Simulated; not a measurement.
## LaO$_{4}$: single-point calculation

LaO$_{4}$ (R-3m, 5 atoms in the cell), computed with DFT, PBE, plane waves, PAW.

The structure was made by a generator, so it may or may not be a known phase. The run did not end well.

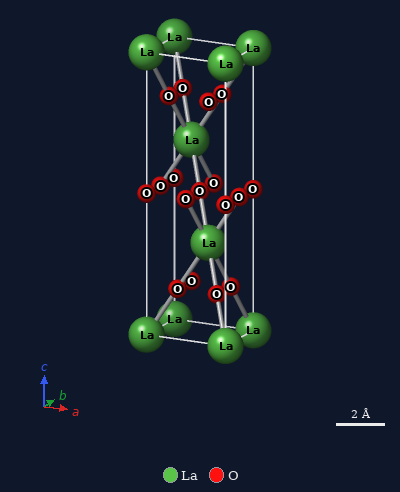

The input geometry (ball-and-stick view of the cell 3 times as large as that of the calculation, set on its symmetry axes, seen slightly off an axis).

### The input
```yaml
crystal:
  lattice:
    - [2.312693338, 1.3352341213, 3.9703821643]
    - [-2.312693338, 1.3352341213, 3.9703821643]
    - [0.0, -2.6704682425, 3.9703821643]
  atoms:
    - { symbol: La, position: [0.0, 0.0, 0.0] }
    - { symbol: O, position: [0.0, 0.0, 0.5] }
    - { symbol: O, position: [0.5, 0.0, 0.0] }
    - { symbol: O, position: [0.0, 0.5, 0.0] }
    - { symbol: O, position: [0.5, 0.5, 0.5] }
basis:
  ecutwfc: 420
kpoints:
  mp_grid: { grid: [12, 12, 12] }
hamiltonian:
  xc: pbe
scf:
  occupations: { method: gaussian, width: 0.1 }
  algorithm: direct_min
  initial_density: { chi_scale: 0.3 }
output:
  forces: true
  eigenvalues: true
  stress: true
```

Launch command:
```bash
dft run input.yaml --threads 1 --pin off --max-ram 2560MiB --backend cpu --events-out ev --progress --plain --runs-dir out
```

### What the program printed
```
Engine: dft, x86_64-unknown-linux-gnu
Pseudopotentials: kind: paw
Pseudopotential: La, paw, valence charge 11, recommended cutoff 420 eV (normal), La.paw
Pseudopotential: O, paw, valence charge 6, recommended cutoff 420 eV (normal), O.paw
Functional definition: PBE
  parameter kappa = 0.804
  parameter beta = 0.06672455060314922
  exchange = pbe_x(kappa = kappa, mu = beta*pi^2/3)
  correlation = pbe_c(beta = beta)
Crystal: 5 atoms, lattice volume = 73.563 Å³
Basis set: ecut = 420 eV, 1423 PW (Γ), exchange–correlation on 64×64×64 points (8 copies of the dense FFT grid, shifted against one another)
Bands: 23, of which v1, the nominal top of the filled ones, is band 18 counted from 1 (17 counted from 0)
Symmetry: 12 space group operations
Space group: R-3m (ITA 166), of the structure as read, at distance tolerance 4.2e-5 Å
k-points: 189 of 1728
Non-local potential: La, projectors of the file, l = 0: 3, l = 1: 2, l = 2: 2, l = 3: 3
Non-local potential: O, projectors of the file, l = 0: 2, l = 1: 2, l = 2: 1
PAW form: soft (Blöchl's): semilocal exchange-correlation on the pseudo side does not see the compensation charge
PAW one-centre angular grid: La, 590 points (default); XC on 64 Gauss nodes
PAW one-centre angular grid: O, 110 points (default); XC on 64 Gauss nodes
Initial density: superposition of atomic densities (chi_scale 0.3, normalization cell, long waves kept (reshape's long-wave potential 0.00 eV rms))
Initial wavefunctions: pseudopotential atomic-orbital guess
Functional: x = pbe(κ = 0.804, μ = 0.2195149727645171), c = pbe(β = 0.06672455060314922)
SCF iter   1: F=—  HF=-8688.422089 eV  |F-HF|=—  |Δ(HF+E_count)|=         —  Δρ=1.41e0  dr2=2.35e3  ethr=1.00e-1  ⟨swp⟩=4.0  Hψ=15361  notcnv=0
preconditioner: auto → Kerker (q_TF=auto, 2.411 Å⁻¹)  [metal: Δε(μ)=0.002 eV  Ē_g=11.178 eV  σ=0.100 eV  W_gap=0.01  n_scr=14 (ndim 8)  ℏωp=24.9 eV  f_vac=0.009  D(μ)=5.52/eV (n_scr^D=58)]
SCF iter   2: F=—  HF=-9731.917129 eV  |F-HF|=—  |Δ(HF+E_count)|=    1.04e3  Δρ=1.42e0  dr2=2.24e3  ethr=1.00e-1  ⟨swp⟩=10.3  Hψ=30362  notcnv=10  defer=21
SCF iter   3: F=—  HF=-8741.446751 eV  |F-HF|=—  |Δ(HF+E_count)|=    9.90e2  Δρ=7.48e-1  dr2=6.48e2  ethr=1.00e-1  ⟨swp⟩=5.7  Hψ=19732  notcnv=0
SCF iter   4: F=—  HF=-8514.195504 eV  |F-HF|=—  |Δ(HF+E_count)|=    2.27e2  Δρ=1.55e-1  dr2=1.97e1  ethr=1.00e-1  ⟨swp⟩=5.4  Hψ=12213  notcnv=0  defer=360
SCF iter   5: F=—  HF=-8512.464079 eV  |F-HF|=—  |Δ(HF+E_count)|=    1.73e0  Δρ=8.75e-2  dr2=6.61e0  ethr=5.64e-2  ⟨swp⟩=2.8  Hψ=9007  notcnv=0  defer=10
```

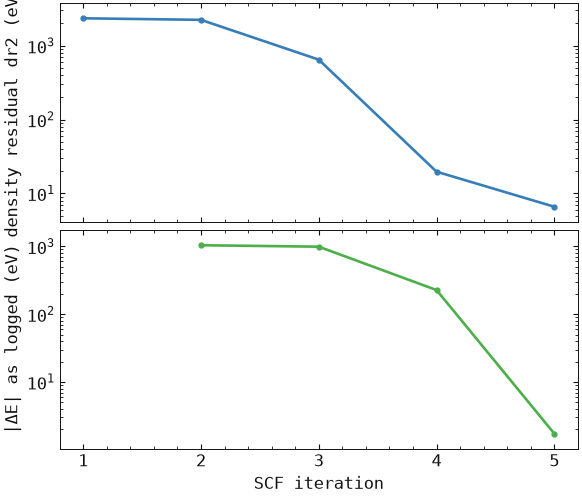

Convergence of the self-consistent field: density residual dr2 and size of the energy change against the SCF iteration. The run ended after 5 iterations.

### Outcome

- outcome: stopped at the time limit
- space group (tolerance 0.01 Å): R-3m (166)
- hardware: 1 thread of AMD EPYC (Zen 3), 176 GiB of memory available, shared host
- wall time: 1.9 min
- peak memory: 0.91 GiB

### What went wrong

Settings chosen away from the usual ones: scf.algorithm set to direct_min; scf.initial_density.chi_scale set to 0.3. The run was cut off by its time limit, so the output is incomplete.
